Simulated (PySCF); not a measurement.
C7H5NO5W: excited-state calculation

- system: C7H5NO5W (W(C(NH2)Me)(CO)5)
- method: TDDFT CAM-B3LYP/def2-SVPD, vertical, gas phase, core orbitals frozen in the response (PySCF 2.14.0)

The geometry comes from this level: PBE0-D3(BJ)/def2-SVP. It belongs to a series of runs on one base structure; here: one ligand: CO to C(NH2)Me.

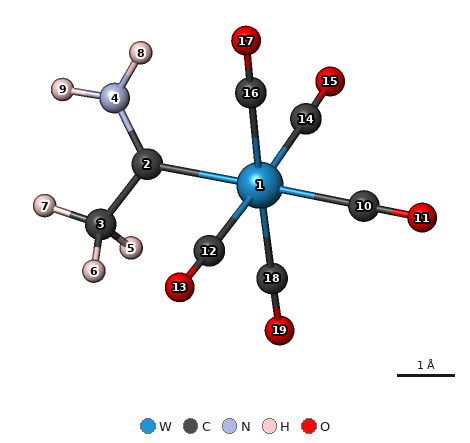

**Figure 1.** The structure as given in the input (ball-and-stick view, seen at a tilt; atoms are numbered from 1 in the order of the input). Sticks mark near contacts. Bond lengths as drawn: C–C 1.50 Å, C–H 1.10 Å, C–N 1.31 Å, C–O 1.15 Å, C–W 2.05 to 2.21 Å and H–N 1.01 to 1.02 Å.

## Key numbers

- outcome: converged
- total energy: −766.977165 hartree
- HOMO: −7.16 eV
- LUMO: −0.66 eV
- dipole moment: 6.69 D
- mean polarisability: 169.19 a.u.
- lowest singlet excitation: 3.13 eV
- hardware: 2 CPU threads, shared host
- wall time: 1.8 min (CPU time 4 min)
- peak memory: 3 GiB

## Notes

Spin–orbit coupling is left out, which matters for the heavy atoms.

## The input
```
{"job": {"kind": "uv", "xc": "CAM-B3LYP", "basis": "def2-SVPD", "ip": false, "nstates": 10}, "charge": 0, "multiplicity": 1}
W     -0.099655     0.047751    -1.004507
C      0.010625     0.144495     1.203454
C      0.612672    -0.941179     2.038047
N     -0.439836     1.155083     1.913203
H      0.051892    -1.874353     1.876020
H      1.637110    -1.143409     1.690713
H      0.636073    -0.722993     3.120932
H     -0.871817     1.952714     1.458601
H     -0.377089     1.183342     2.930173
C     -0.182166    -0.057959    -3.048093
O     -0.228002    -0.113286    -4.194135
C      1.959478     0.149843    -1.046631
O      3.104984     0.197039    -1.038461
C     -2.154350    -0.052037    -0.868814
O     -3.295703    -0.100092    -0.769766
C     -0.217533     2.092666    -1.130093
O     -0.293955     3.237406    -1.202768
C      0.012110    -2.008110    -0.934773
O      0.072382    -3.153483    -0.908494
```

The first line tells a small driver script what to run in PySCF; the rest is the geometry in Å.

Command:
```bash
OMP_NUM_THREADS=2 python <driver script> task.json out
```

## Log
```
coarse grid: 88576 points
cycle   1  E = -766.6039330665  dE = -1.090e+01  |g| = 1.261e+00  |ddm| = 1.747e+01
cycle   2  E = -766.2655178154  dE =  3.384e-01  |g| = 1.718e+00  |ddm| = 5.617e+00
cycle   3  E = -766.9634283571  dE = -6.979e-01  |g| = 2.519e-01  |ddm| = 3.981e+00
cycle   4  E = -766.9691325113  dE = -5.704e-03  |g| = 1.992e-01  |ddm| = 5.313e-01
cycle   5  E = -766.9768631033  dE = -7.731e-03  |g| = 3.936e-02  |ddm| = 2.472e-01
cycle   6  E = -766.9771752876  dE = -3.122e-04  |g| = 1.389e-02  |ddm| = 7.938e-02
cycle   7  E = -766.9772213155  dE = -4.603e-05  |g| = 3.585e-03  |ddm| = 3.424e-02
cycle   8  E = -766.9772250135  dE = -3.698e-06  |g| = 1.306e-03  |ddm| = 1.011e-02
final grid: 187944 points
cycle   9  E = -766.9771637420  dE =  6.576e-08  |g| = 1.849e-03  |ddm| = 2.116e-02
cycle  10  E = -766.9771623264  dE =  1.416e-06  |g| = 3.113e-03  |ddm| = 8.410e-03
cycle  11  E = -766.9771645572  dE = -2.231e-06  |g| = 4.024e-04  |ddm| = 5.164e-03
cycle  12  E = -766.9771645918  dE = -3.467e-08  |g| = 1.180e-04  |ddm| = 6.415e-04
cycle  13  E = -766.9771645964  dE = -4.539e-09  |g| = 4.951e-05  |ddm| = 2.650e-04
cycle  14  E = -766.9771645984  dE = -2.061e-09  |g| = 2.484e-05  |ddm| = 2.839e-04
cycle  15  E = -766.9771645987  dE = -2.547e-10  |g| = 7.772e-06  |ddm| = 6.791e-05
```

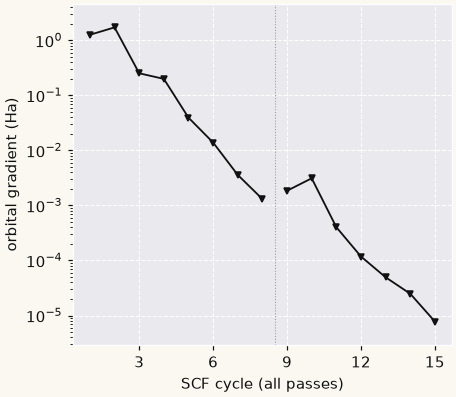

**Figure 2.** Convergence of the self-consistent field: orbital gradient against the SCF cycle. The dotted line marks the change from a coarse to the final integration grid. The first 8 cycles use a coarse grid, the final grid takes over at cycle 9, and the field converges after 15 cycles in all.

```
converged SCF energy = -766.9771645987

Static polarisability (au): isotropic 169.194, principal 160.775 171.913 174.893

Singlet excitations
state   eV       nm        f      main configurations
  1   3.1258    396.6   0.00010   H->L 0.85
  2   3.3055    375.1   0.00700   H->L+1 0.63, H-2->L+2 0.10
  3   3.3772    367.1   0.00605   H->L+2 0.28, H-2->L+1 0.27, H-1->L 0.12
  4   3.4139    363.2   0.00501   H-1->L+1 0.71, H-2->L 0.14
  5   3.5208    352.1   0.00023   H-2->L+1 0.35, H->L+2 0.34, H-1->L+2 0.14
  6   3.5573    348.5   0.00322   H-1->L+2 0.43, H-2->L+1 0.27, H->L+3 0.09
  7   3.7301    332.4   0.05777   H-1->L 0.44, H-1->L+2 0.20, H->L+2 0.17
  8   3.7941    326.8   0.00771   H-2->L 0.44, H->L+3 0.17, H->L+4 0.15
  9   3.8255    324.1   0.00333   H->L+3 0.50, H-2->L 0.15, H->L+4 0.08
 10   4.0261    308.0   0.00841   H-1->L+4 0.48, H-2->L+2 0.26, H-1->L+3 0.12

Triplet excitations (Tamm-Dancoff, eV): 2.8627 3.0383 3.0467 3.0820
```

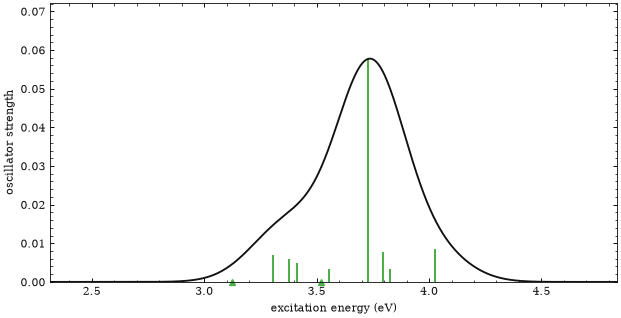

**Figure 3.** Computed excitations as sticks (degenerate states added up, dark ones marked on the axis), with a Gaussian envelope of 0.35 eV full width at half maximum, scaled to the tallest. Of the 10 states the lowest lies at 3.13 eV (f = 0.000); the strongest line is at 3.73 eV, or 332 nm (f = 0.058).

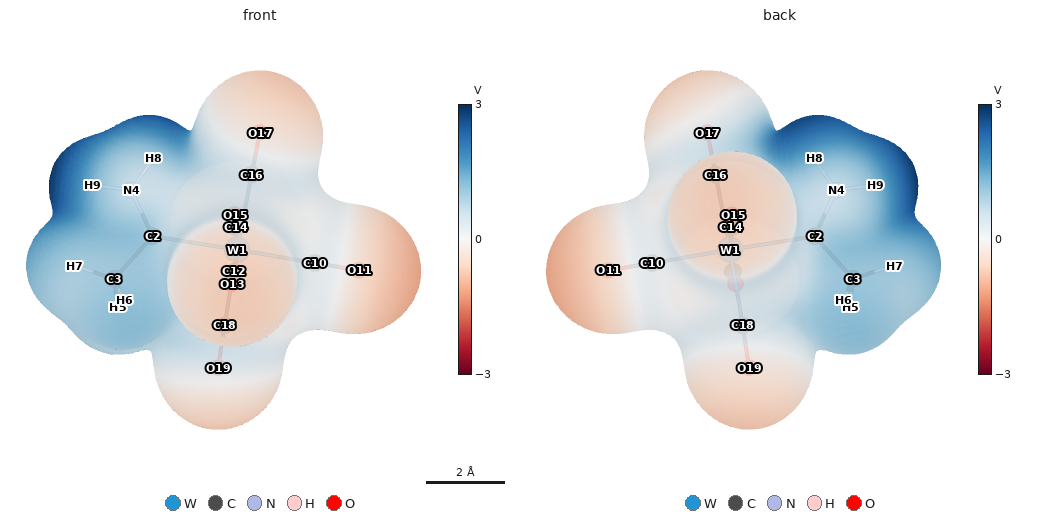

**Figure 4.** The molecular electrostatic potential painted on the density surface at 0.002 e/bohr³, seen face on and from behind; the colour scale runs from red (negative) to blue (positive).

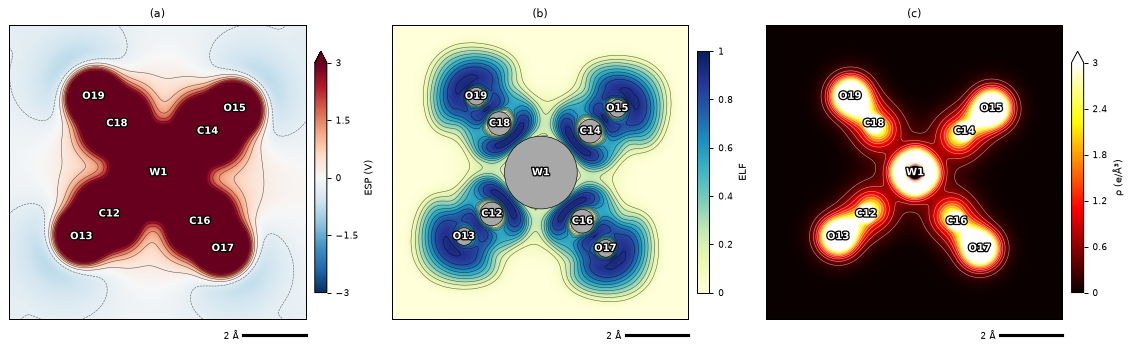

**Figure 5.** (a) electrostatic potential; (b) ELF; (c) total electron density on the plane of atoms C14, W1 and C18. Grey discs, where drawn, cover atomic cores. C–O (1.15 Å): ρ is about 3.9 e/Å³ halfway; the ELF peaks at about 0.90 between the atoms (a double or triple bond). C–W (2.06 Å): ρ is about 0.72 e/Å³ halfway; the ELF peaks at about 0.95 in the valence shell of C, 0.6 Å from its nucleus, and is about 0.15 at the midpoint.

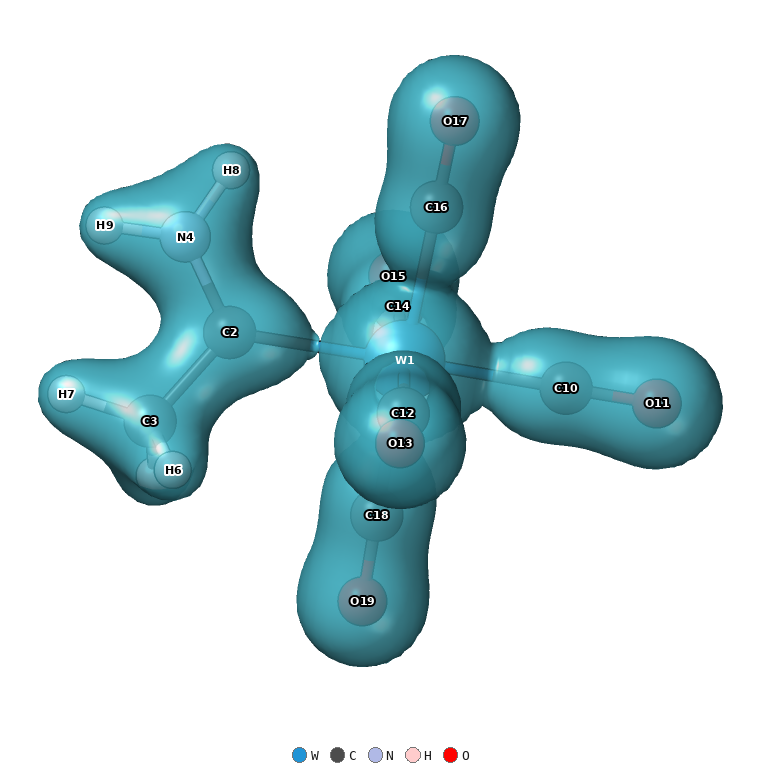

**Figure 6.** Isosurface of the total electron density at 0.6 e/Å³ (cyan), seen face on. At this value the surface is in one piece. On the grid the lowest density along these lines, outside the cores, is 3.3 e/Å³ (C–O, 1.15 Å), 2.3 e/Å³ (C–N, 1.31 Å), 1.8 e/Å³ (C–C, 1.50 Å) and 0.74 e/Å³ (C–W, 2.05 Å).

Hardware: 2 threads of Intel Xeon 6975P-C. The machine was shared with other jobs.
